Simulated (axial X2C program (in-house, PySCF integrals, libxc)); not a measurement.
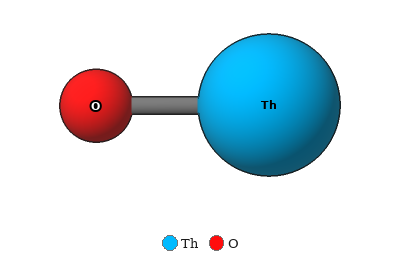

The molecule at the reference distance of 1.824 Å.

## Relativistic diatomic calculation for ThO⁻

ThO⁻. The reference is closed-shell ThO; the roots are the vertical energy changes on adding an electron to it, which gives states of ThO⁻. The distance is the PBE0 minimum at charge 0. Computed at this level: EOM-EA-CCSD, two-component X2C with atomic mean-field Coulomb and Gaunt terms, Th dyall-cv3z, O dyall-av3z (cores contracted) (axial X2C program (in-house, PySCF integrals, libxc)).

**Input**
```
{"zs": [90, 8], "q": -1, "bas": ["dyall-cv3z", "dyall-av3z"], "r0": 2.0, "eom": "ea", "thr": -2.0, "nmax": 92, "grid": [1, 0.96, 1.045, 0.92, 1.09, 1.15], "rq": 0}
```

The line is the task of a batch: nuclear charges, charge, bases, a first guess of the distance and further settings. This report covers the levels named above. The log is that of the reference distance 1.824 Å.

Hardware: 1 thread of Arm Neoverse N1, 16 GiB of memory available, shared host.

The run was one of a batch that the task file lists, launched with:
```bash
python <driver script> task.json out
```

**Output**
```
two-component X2C + atomic mean field  HF
basis functions 281  fitting functions 1224  grid points 5077
iter        total energy     max residual
   1     -26547.301689306     1.39e+00
   2     -26547.344076702     1.26e-02
   3     -26547.345934909     1.35e-01
   4     -26547.347249453     1.33e-02
   5     -26547.347306741     5.01e-03
   6     -26547.347322851     2.89e-03
   7     -26547.347328674     5.70e-04
   8     -26547.347331736     1.01e-03
   9     -26547.347332679     3.19e-04
  10     -26547.347332772     1.96e-05
  11     -26547.347332791     5.16e-05
  12     -26547.347332794     2.03e-05
  13     -26547.347332794     1.49e-06
converged
one-electron -36441.32186496  Coulomb 10180.76512796  exact exchange -467.45864270  xc functional 0.00000000  nuclear repulsion 208.88574115  atomic mean-field constant -28.21769424
correlated 18  virtual 380  natural virtual 84  E(MP2) -0.575016308  MP2 remainder -0.161877671
iter   CCSD correlation   residual
   1     -0.389655407   1.94e-01
   2     -0.403884255   9.46e-02
   3     -0.407837975   3.89e-02
   4     -0.408027547   1.73e-02
   5     -0.408035795   8.54e-03
   6     -0.408054326   4.23e-03
   7     -0.408050365   1.91e-03
   8     -0.408058681   8.97e-04
   9     -0.408071518   5.20e-04
  10     -0.408066454   3.11e-04
  11     -0.408068692   1.64e-04
  12     -0.408066314   8.46e-05
  13     -0.408066216   3.83e-05
  14     -0.408066148   1.92e-05
  15     -0.408066030   1.08e-05
  16     -0.408066069   5.78e-06
  17     -0.408066016   3.11e-06
  18     -0.408066030   1.76e-06
(T) -0.016068075263144896  T1 0.0319  D1 0.0682  max T2 0.093
EOM-EA-CCSD roots
2*Omega      energy/Eh   energy/eV  one-particle weight
    1      -0.00978656     -0.2663      0.919
    1       0.01547516      0.4211      0.958
    1       0.04014018      1.0923      0.934
    1       0.04530366      1.2328      0.961
    1       0.06039312      1.6434      0.941
    3      -0.01344412     -0.3658      0.885
    3       0.00040128      0.0109      0.929
    3       0.04658669      1.2677      0.920
    3       0.05806121      1.5799      0.000
    5      -0.00453371     -0.1234      0.888
    5       0.06327772      1.7219      0.000
    7       0.06872308      1.8701      0.000
```

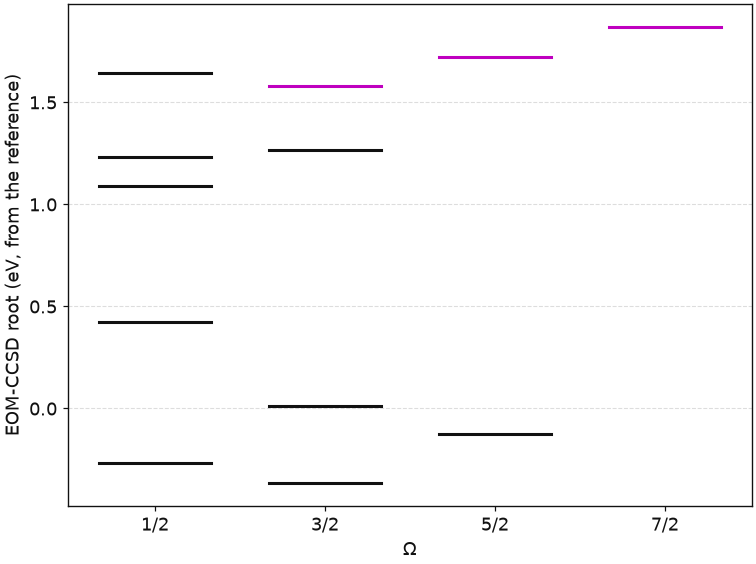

EOM-CCSD roots by Ω at 1.82 Å; roots whose one-particle weight is under 0.8 have the second colour. The lowest has Ω = 3/2 and lies at −0.366 eV, with one-particle weight 0.89. 3 of the 12 roots are less well described at this level.

**Key numbers**

- outcome: converged
- HF energy of the reference ThO: −26547.34733 hartree
- MP2 energy of the reference ThO: −26547.92235 hartree
- CCSD energy of the reference ThO (with the MP2 share of the virtual spinors left out of the coupled-cluster step): −26547.91728 hartree
- CCSD(T) energy of the reference ThO: −26547.93334 hartree
- T1 diagnostic (spinor form; for a closed shell √2 times the usual value): 0.032
- wall time: 41 s
- peak memory: 1.1 GiB
